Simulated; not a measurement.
**Molecular dynamics, with input and output: AlSi$_{8}$Cl$_{3}$O$_{16}$ (part 2 of 5)**

AlSi$_{8}$Cl$_{3}$O$_{16}$ (slab, 28 atoms in the cell); DFT PBE, scalar-relativistic, plane waves, PAW, PAW set soft_1, no spin polarisation; cutoff 420 eV, 2×2×1 k-mesh, Fermi–Dirac smearing of 0.05 eV. The structure derives from an entry of the Crystallography Open Database. The input holds or restrains some coordinates. It belongs to a series of runs on one base structure; here: dynamics from the last frame of the run before.

**Output, continued**
```
md step    45: t =    45.00 fs  T =  1049.2 K  F+E_penalty+E_count = -17951.16007602 eV  E_kin = 2.712429 eV  conserved = -17948.44764730 eV  (4 SCF iters)
md step    46: t =    46.00 fs  T =  1043.0 K  F+E_penalty+E_count = -17951.14377865 eV  E_kin = 2.696347 eV  conserved = -17948.44743120 eV  (5 SCF iters)
md step    47: t =    47.00 fs  T =  1046.3 K  F+E_penalty+E_count = -17951.15205743 eV  E_kin = 2.704783 eV  conserved = -17948.44727472 eV  (4 SCF iters)
md step    48: t =    48.00 fs  T =  1060.0 K  F+E_penalty+E_count = -17951.18752354 eV  E_kin = 2.740346 eV  conserved = -17948.44717728 eV  (4 SCF iters)
md step    49: t =    49.00 fs  T =  1084.9 K  F+E_penalty+E_count = -17951.25183551 eV  E_kin = 2.804692 eV  conserved = -17948.44714387 eV  (5 SCF iters)
md step    50: t =    50.00 fs  T =  1121.2 K  F+E_penalty+E_count = -17951.34560048 eV  E_kin = 2.898413 eV  conserved = -17948.44718772 eV  (12 SCF iters)
md step    51: t =    51.00 fs  T =  1168.5 K  F+E_penalty+E_count = -17951.46819031 eV  E_kin = 3.020866 eV  conserved = -17948.44732461 eV  (4 SCF iters)
md step    52: t =    52.00 fs  T =  1226.2 K  F+E_penalty+E_count = -17951.61750445 eV  E_kin = 3.169932 eV  conserved = -17948.44757288 eV  (4 SCF iters)
md step    53: t =    53.00 fs  T =  1292.7 K  F+E_penalty+E_count = -17951.78973414 eV  E_kin = 3.341787 eV  conserved = -17948.44794680 eV  (4 SCF iters)
md step    54: t =    54.00 fs  T =  1365.7 K  F+E_penalty+E_count = -17951.97918708 eV  E_kin = 3.530736 eV  conserved = -17948.44845147 eV  (5 SCF iters)
md step    55: t =    55.00 fs  T =  1442.5 K  F+E_penalty+E_count = -17952.17822351 eV  E_kin = 3.729140 eV  conserved = -17948.44908357 eV  (4 SCF iters)
md step    56: t =    56.00 fs  T =  1519.2 K  F+E_penalty+E_count = -17952.37734439 eV  E_kin = 3.927516 eV  conserved = -17948.44982801 eV  (5 SCF iters)
md step    57: t =    57.00 fs  T =  1591.7 K  F+E_penalty+E_count = -17952.56547526 eV  E_kin = 4.114822 eV  conserved = -17948.45065296 eV  (6 SCF iters)
md step    58: t =    58.00 fs  T =  1655.2 K  F+E_penalty+E_count = -17952.73051057 eV  E_kin = 4.279006 eV  conserved = -17948.45150495 eV  (4 SCF iters)
md step    59: t =    59.00 fs  T =  1705.1 K  F+E_penalty+E_count = -17952.86020226 eV  E_kin = 4.407900 eV  conserved = -17948.45230218 eV  (4 SCF iters)
md step    60: t =    60.00 fs  T =  1737.0 K  F+E_penalty+E_count = -17952.94347789 eV  E_kin = 4.490547 eV  conserved = -17948.45293095 eV  (12 SCF iters)
md step    61: t =    61.00 fs  T =  1748.0 K  F+E_penalty+E_count = -17952.97218225 eV  E_kin = 4.518923 eV  conserved = -17948.45325913 eV  (6 SCF iters)
md step    62: t =    62.00 fs  T =  1736.8 K  F+E_penalty+E_count = -17952.94302339 eV  E_kin = 4.489851 eV  conserved = -17948.45317267 eV  (5 SCF iters)
md step    63: t =    63.00 fs  T =  1704.5 K  F+E_penalty+E_count = -17952.85920177 eV  E_kin = 4.406575 eV  conserved = -17948.45262689 eV  (5 SCF iters)
md step    64: t =    64.00 fs  T =  1655.3 K  F+E_penalty+E_count = -17952.73096590 eV  E_kin = 4.279276 eV  conserved = -17948.45168949 eV  (5 SCF iters)
md step    65: t =    65.00 fs  T =  1595.2 K  F+E_penalty+E_count = -17952.57443857 eV  E_kin = 4.123890 eV  conserved = -17948.45054873 eV  (5 SCF iters)
md step    66: t =    66.00 fs  T =  1531.5 K  F+E_penalty+E_count = -17952.40866575 eV  E_kin = 3.959209 eV  conserved = -17948.44945632 eV  (5 SCF iters)
md step    67: t =    67.00 fs  T =  1471.1 K  F+E_penalty+E_count = -17952.25175645 eV  E_kin = 3.803132 eV  conserved = -17948.44862432 eV  (4 SCF iters)
md step    68: t =    68.00 fs  T =  1419.4 K  F+E_penalty+E_count = -17952.11758910 eV  E_kin = 3.669443 eV  conserved = -17948.44814639 eV  (5 SCF iters)
md step    69: t =    69.00 fs  T =  1379.5 K  F+E_penalty+E_count = -17952.01426401 eV  E_kin = 3.566270 eV  conserved = -17948.44799440 eV  (5 SCF iters)
md step    70: t =    70.00 fs  T =  1352.4 K  F+E_penalty+E_count = -17951.94439487 eV  E_kin = 3.496310 eV  conserved = -17948.44808529 eV  (11 SCF iters)
md step    71: t =    71.00 fs  T =  1337.6 K  F+E_penalty+E_count = -17951.90628950 eV  E_kin = 3.457923 eV  conserved = -17948.44836615 eV  (7 SCF iters)
md step    72: t =    72.00 fs  T =  1333.0 K  F+E_penalty+E_count = -17951.89481401 eV  E_kin = 3.445967 eV  conserved = -17948.44884715 eV  (8 SCF iters)
md step    73: t =    73.00 fs  T =  1335.5 K  F+E_penalty+E_count = -17951.90181654 eV  E_kin = 3.452439 eV  conserved = -17948.44937727 eV  (6 SCF iters)
md step    74: t =    74.00 fs  T =  1341.4 K  F+E_penalty+E_count = -17951.91765294 eV  E_kin = 3.467698 eV  conserved = -17948.44995527 eV  (9 SCF iters)
md step    75: t =    75.00 fs  T =  1346.5 K  F+E_penalty+E_count = -17951.93154345 eV  E_kin = 3.480894 eV  conserved = -17948.45064951 eV  (6 SCF iters)
md step    76: t =    76.00 fs  T =  1346.2 K  F+E_penalty+E_count = -17951.93143249 eV  E_kin = 3.480109 eV  conserved = -17948.45132328 eV  (8 SCF iters)
md step    77: t =    77.00 fs  T =  1336.1 K  F+E_penalty+E_count = -17951.90586154 eV  E_kin = 3.454037 eV  conserved = -17948.45182448 eV  (6 SCF iters)
md step    78: t =    78.00 fs  T =  1313.0 K  F+E_penalty+E_count = -17951.84631088 eV  E_kin = 3.394285 eV  conserved = -17948.45202571 eV  (6 SCF iters)
md step    79: t =    79.00 fs  T =  1275.4 K  F+E_penalty+E_count = -17951.74906520 eV  E_kin = 3.297206 eV  conserved = -17948.45185970 eV  (6 SCF iters)
md step    80: t =    80.00 fs  T =  1224.2 K  F+E_penalty+E_count = -17951.61613548 eV  E_kin = 3.164786 eV  conserved = -17948.45134998 eV  (12 SCF iters)
md step    81: t =    81.00 fs  T =  1162.2 K  F+E_penalty+E_count = -17951.45501199 eV  E_kin = 3.004448 eV  conserved = -17948.45056440 eV  (6 SCF iters)
md step    82: t =    82.00 fs  T =  1093.9 K  F+E_penalty+E_count = -17951.27763424 eV  E_kin = 2.828037 eV  conserved = -17948.44959689 eV  (5 SCF iters)
md step    83: t =    83.00 fs  T =  1025.2 K  F+E_penalty+E_count = -17951.09890534 eV  E_kin = 2.650348 eV  conserved = -17948.44855757 eV  (5 SCF iters)
md step    84: t =    84.00 fs  T =   962.2 K  F+E_penalty+E_count = -17950.93493289 eV  E_kin = 2.487374 eV  conserved = -17948.44755906 eV  (5 SCF iters)
md step    85: t =    85.00 fs  T =   910.8 K  F+E_penalty+E_count = -17950.80120072 eV  E_kin = 2.354492 eV  conserved = -17948.44670880 eV  (4 SCF iters)
md step    86: t =    86.00 fs  T =   876.1 K  F+E_penalty+E_count = -17950.71088240 eV  E_kin = 2.264789 eV  conserved = -17948.44609319 eV  (4 SCF iters)
md step    87: t =    87.00 fs  T =   861.7 K  F+E_penalty+E_count = -17950.67348711 eV  E_kin = 2.227720 eV  conserved = -17948.44576749 eV  (5 SCF iters)
md step    88: t =    88.00 fs  T =   869.7 K  F+E_penalty+E_count = -17950.69400110 eV  E_kin = 2.248255 eV  conserved = -17948.44574611 eV  (6 SCF iters)
md step    89: t =    89.00 fs  T =   900.0 K  F+E_penalty+E_count = -17950.77263098 eV  E_kin = 2.326624 eV  conserved = -17948.44600743 eV  (6 SCF iters)
md step    90: t =    90.00 fs  T =   951.0 K  F+E_penalty+E_count = -17950.90509751 eV  E_kin = 2.458
[...]
SCF iter  10: F=—  HF=-17951.249999 eV  |F-HF|=—  |Δ(HF+E_count)|=   4.33e-8  Δρ=3.91e-6  dr2=8.00e-8  ethr=2.45e-10  ⟨swp⟩=2.0  Hψ=630  notcnv=0  defer=7
SCF iter  11: F=-17951.249999 eV  HF=-17951.249999 eV  |F-HF|=7.84e-9  |Δ(HF+E_count)|=   9.93e-9  Δρ=1.63e-6  dr2=1.49e-8  ethr=1.84e-11  ⟨swp⟩=5.0  Hψ=1484  notcnv=0
SCF 301 converged in 11 iterations: F = -17951.249999 eV  dr2 = 1.49e-8
md step   300: t =   300.00 fs  T =  1083.5 K  F+E_penalty+E_count = -17951.24999894 eV  E_kin = 2.800960 eV  conserved = -17948.44903854 eV  (11 SCF iters)
```

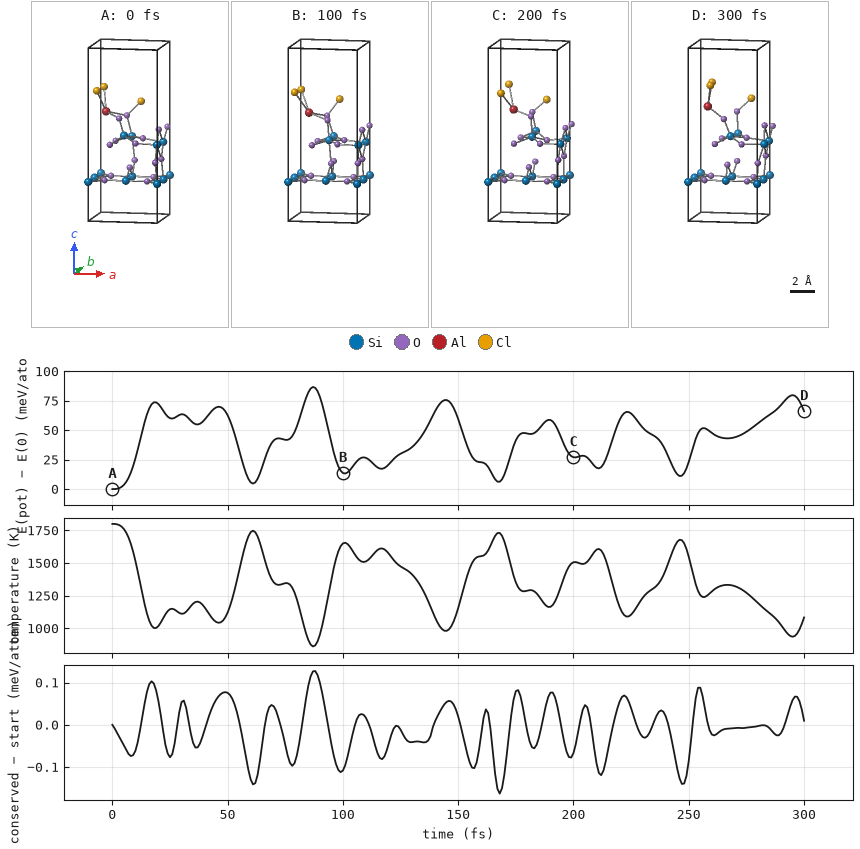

Figure 1. Frames of the molecular dynamics (ball-and-stick, simulation cell, with the vacuum cut short, seen slightly off an axis) above the curves, on which the letters mark them. The trajectory kept here has 301 frames over 300 fs. The temperature starts at 1800 K, ranges from 862 to 1800 K and averages 1337 K over the second half. The potential energy ends 66.2 meV/atom above its first value. The conserved quantity stays within 0.29 meV/atom. With the common drift removed, the root-mean-square displacement is 0.61 Å, and Cl26 has moved furthest (1.45 Å).

```
SCF converged after 11 iterations
Free energy (F): -17951.249999 eV
Harris-Foulkes:  -17951.249999 eV  (|F-HF|=7.84e-9)
Internal energy: -17951.191534 eV  (E = F + TS)
E sigma→0 (E₀):  -17951.220766 eV
Entropy (-TS):   -0.058465 eV (-2.088 meV/atom)
Fermi energy:    3.120584 eV
--- Per-component energies (eV) ---
  E_band       = -880.931596
  E_kinetic    = 3589.411682
  E_local      = -43793.790568  (includes V_loc(G=0)·N_el)
  E_nonlocal   = 1105.481471
  E_hartree    = 20594.169756
  E_xc         = -1968.582737
  E_vxc        = -2239.806153  (∫ρ·V_xc dr)
  E_paw        = -9151.489806  (= ΣΔE_a)
  E_vpaw       = -730.578421  (= ΣTr[D̂ρ^β])
  E_aug_tail   = 0.013107  (compensation charges beyond the density's cutoff)
  E_ewald      = 11673.595561
  E_smearing   = -0.058465  (= −TS)
  E_closure    = 0.000000  (closes the sum)
  Σ components = -17951.249999   (vs F -17951.249999, Δ=0.00e0)
--- Forces (eV/Å), atoms counted from 1 ---
  atom   1  Si     0.23050962    -0.00761071     6.15462632
  atom   2  Si    -0.10043827     0.68036786     1.41207535
  atom   3  O      0.60938482    -0.30811274     0.89505969
  atom   4  O     -1.54115364     0.26973020    -2.54621851
  atom   5  O     -0.96179468    -0.52117827    -1.01848845
  atom   6  O      1.69213115     1.28147863    -2.18312467
  atom   7  Si     0.40235899    -2.53551891     1.22207351
  atom   8  Si    -3.73983308     1.16910678    -0.06950191
  atom   9  O     -0.95479666     0.22848930    -2.11532876
  atom  10  O     -1.44557018     1.14638091     0.95975785
  atom  11  O     -0.08339685    -1.34139154     0.36387371
  atom  12  O      1.30979559    -1.35931523    -0.42386668
  atom  13  Si     0.48557412     0.16344633     5.25612149
  atom  14  Si    -0.13340729    -0.18868077     1.55953886
  atom  15  O     -0.23023095    -2.88861595    -1.95987385
  atom  16  O     -1.47617554     0.00148132    -2.82642072
  atom  17  O      1.78926880    -0.05959076    -2.77173420
  atom  18  O      1.55616039    -1.00134924    -2.19995075
  atom  19  Si     0.11068782     0.26573918    -1.69669529
  atom  20  Si    -0.55686496     2.68207091     3.24912445
  atom  21  O      1.29301009    -0.09839446     3.53575298
  atom  22  O      2.04541390     3.35696778    -0.82053693
  atom  23  O      0.81063286    -0.95475324    -1.65568083
  atom  24  O     -1.24138496    -0.48340423    -0.34780766
  atom  25  Al     0.12004287     1.39076208    -2.11721739
  atom  26  Cl    -0.52022654    -1.77405893     0.57823070
  atom  27  Cl     0.45619424     0.20580103     0.21802724
  atom  28  Cl     0.07411309     0.68018726    -0.65179449
  max |Σ_I F_I| component: 3.46e-5 eV/Å
--- MD trajectory: 300 steps, t = 0.0 → 300.0 fs ---
  final state: T = 1083.5 K   F+E_penalty+E_count = -17951.24999894 eV   E_kin = 2.800960 eV
  conserved energy: peak-to-peak 8.122e-3 eV (2.901e-4 eV/atom) over 300.0 fs
```

**Trajectory as extended XYZ (Å, eV, eV/Å), 28 of the 301 frames kept, from step=0 to step=300**
```
28
Lattice="5.8780 0.0000 0.0000 0.0000 5.3204 0.0000 0.0000 0.0000 15.7489" Properties=species:S:1:pos:R:3:forces:R:3 step=0 time_fs=0.0 energy=-17953.10267 temperature=1800.0
Si    0.0000    0.0000    1.0000   -0.6496   0.2984   4.9856
Si    2.9390    1.3301    1.0000    0.1698  -2.4403   0.0991
O    -0.1868    0.0639    2.7777   -0.1285  -2.3762   0.0689
O     1.1292    1.3301    1.0000   -0.9559   0.0151  -2.1567
O     2.8987   -0.0923    2.1832   -0.1508   1.5532  -0.5034
O     4.7489    1.3301    1.0000    0.7221  -0.3375  -3.4262
Si    2.6716   -0.1098    4.2118   -0.1178   2.6090  -0.9934
Si   -0.2858    1.2835    4.1071    0.5464  -0.4104  -0.2592
O     2.2668   -0.2768    5.9726   -0.0679  -0.2351   1.0109
O     3.7749    1.2624    4.1804    0.6123   0.9396   0.5341
O    -0.1799   -0.1002    5.0889    0.6210  -0.8262   1.6698
O     1.5852    1.2481    4.0088   -1.2066   0.2992  -0.4111
Si    0.0000    2.6602    1.0000   -0.6132  -0.3683   4.8027
Si    2.9390    3.9903    1.0000    0.1070   2.9342  -1.1802
O    -0.1645    2.5184    2.7601   -0.6127   2.5951   1.8178
O     1.1292    3.9903    1.0000   -1.5939  -0.2299  -1.9089
O     2.9930    2.6967    1.9270   -0.5993  -2.1074   1.4201
O     4.7489    3.9903    1.0000    1.4567   0.0817  -2.8059
Si    2.5161    2.6220    4.6174    2.9321  -2.7301  -3.1497
Si   -0.2874    3.9425    3.9884   -0.7005   0.1222  -1.0343
O     2.1486    2.3907    6.0828   -1.0189   2.1152   3.5039
O     3.8336    4.0380    4.2311   -0.7413  -2.7035  -0.5287
O    -0.4015    2.6469    5.2117    1.8939   1.0778  -0.2765
O     1.5486    3.8457    3.9748   -0.3794   0.8064  -0.4698
Al    0.7742    3.6744    6.4654    1.0780  -1.0993   0.1316
Cl    0.2970    2.1472    8.3964   -0.0202   0.3419  -0.2230
Cl    3.5007    4.9636    7.2191   -0.3277   0.2034  -0.6892
Cl    0.3671    4.8364    8.3735   -0.2551  -0.1281  -0.0284
28
Lattice="5.8780 0.0000 0.0000 0.0000 5.3204 0.0000 0.0000 0.0000 15.7489" Properties=species:S:1:pos:R:3:forces:R:3 step=11 time_fs=11.0 energy=-17952.16563 temperature=1437.1
Si    0.0000    0.0000    1.0000   -0.9104   0.3519   4.9716
Si    2.9390    1.3301    1.0000    0.1465  -3.4538  -0.7058
O    -0.2297    0.0782    2.7225   -0.3124  -2.0308  -0.9270
O     1.1292    1.3301    1.0000   -0.8110   0.4426  -1.9942
O     2.8705   -0.0741    2.2673    0.3891   0.7402  -1.1105
O     4.7489    1.3301    1.0000    0.8971  -0.2051  -3.7571
Si    2.7524   -0.1716    4.0856   -1.9753  -0.2363   0.8705
Si   -0.4351    1.3242    4.0350    3.5102  -0.8149   1.3493
O     2.3541   -0.3700    5.8960   -1.2333   1.0465   0.3292
O     3.7506    1.3133    4.3268   -0.5696  -0.6626  -0.7401
O    -0.1816   -0.0684    4.9085   -0.4469  -0.7533   3.1862
O     1.4551    1.1997    3.9662    2.6128   0.2672  -0.2857
Si    0.0000    2.6602    1.0000   -0.9344  -0.3001   4.7436
Si    2.9390    3.9903    1.0000    0.2750   3.0064  -0.5419
O    -0.2236    2.6018    2.7882   -0.5280   0.5514  -0.3562
O     1.1292    3.9903    1.0000   -1.2382  -0.4800  -1.6801
O     3.0772    2.6552    1.8892   -1.4117  -0.2578   1.8892
O     4.7489    3.9903    1.0000    1.3432   0.2092  -3.2161
Si    2.4406    2.4126    4.5853    0.1131   1.6775   3.0538
Si   -0.2337    3.9041    3.9455   -0.8963   1.7021   0.7839
O     2.0586    2.5219    6.2468    3.5515  -2.0929  -2.9782
O     3.8319    3.8817    4.2693    0.1637  -0.8062  -1.5073
O    -0.1846    2.7051    5.1731   -0.9206  -0.5362  -0.2593
O     1.5686    3.7661    3.9705    0.3205   1.5089  -1.3387
Al    0.8637    3.6314    6.5225   -1.1398   0.9875   0.1987
Cl    0.3570    2.0602    8.3319   -0.6905   0.8693   0.4899
Cl    3.4247    5.0865    7.1996    0.3110   0.0979  -0.3547
Cl    0.2504    4.8893    8.3304    0.3846  -0.8286  -0.1134
28
Lattice="5.8780 0.0000 0.0000 0.0000 5.3204 0.0000 0.0000 0.0000 15.7489" Properties=species:S:1:pos:R:3:forces:R:3 step=22 time_fs=22.0 energy=-17951.23236 temperature=1076.4
Si    0.0000    0.0000    1.0000   -0.8773   0.0735   3.8887
Si    2.9390    1.3301    1.0000    0.2067  -2.5740  -0.5626
O    -0.2908   -0.0408    2.6373    0.1274   0.7021   2.5476
O     1.1292    1.3301    1.0000   -1.2156   0.3756  -1.8687
O     2.8697   -0.0040    2.2684    0.7707  -0.5694  -1.9219
O     4.7489    1.3301    1.0000    1.2050  -0.0783  -3.7520
Si    2.7609   -0.2363    3.9911   -0.6921  -1.8140   2.1786
Si   -0.4531    1.3322    4.0129    2.9225  -0.8053   1.8579
O     2.3581   -0.3967    5.8506   -1.4838   0.9428   0.2062
O     3.7156    1.3095    4.4222    1.4293  -2.6024  -1.5469
O    -0.2095   -0.0815    4.9393   -0.6514   0.5881   1.3345
O     1.4703    1.1613    3.8994    0.4524  -0.4424  -0.5203
Si    0.0000    2.6602    1.0000   -1.1660  -0.0174   5.0900
Si    2.9390    3.9903    1.0000    0.5350   0.8712   0.5978
O    -0.3143    2.7097    2.7948    0.6121  -3.0361  -1.5911
O     1.1292    3.9903    1.0000   -1.0340  -0.5446  -1.8379
O     3.0639    2.5951    1.9782   -1.4047   2.0560  -0.1439
O     4.7489    3.9903    1.0000    0.7549  -0.2910  -4.1109
Si    2.3828    2.2707    4.6513    0.6329   5.0195   1.3476
Si   -0.2169    3.9322    3.9299   -0.8737   1.3837   1.2370
O     2.1851    2.5341    6.2477    1.6001  -1.5334  -1.2992
O     3.8360    3.6774    4.2089   -0.2006   2.9990  -0.9789
O    -0.0193    2.7306    5.1250   -1.5708  -1.3087   0.6472
O     1.6028    3.7880    3.8794   -0.1773   0.5008  -0.5656
Al    0.9149    3.6192    6.5833   -0.2166   0.1522  -0.7438
Cl    0.3956    2.0015    8.2817   -0.8838   1.2734   0.5871
Cl    3.3569    5.2127    7.1680    0.3657  -0.0565  -0.0500
Cl    0.1457    4.9156    8.2841    0.8331  -1.2642  -0.0267
```

Time and hardware: the PBE dynamics run behind this (28 atoms in its input) took 25 min on 2 threads of Arm Neoverse V1, with a peak memory of 1 GiB. Launch command: `dft run input.yaml --threads 2 --pin off --max-ram 5120MiB --backend cpu --events-out ev --progress --plain --runs-dir out`. The host was shared with other jobs. The program was a development build.
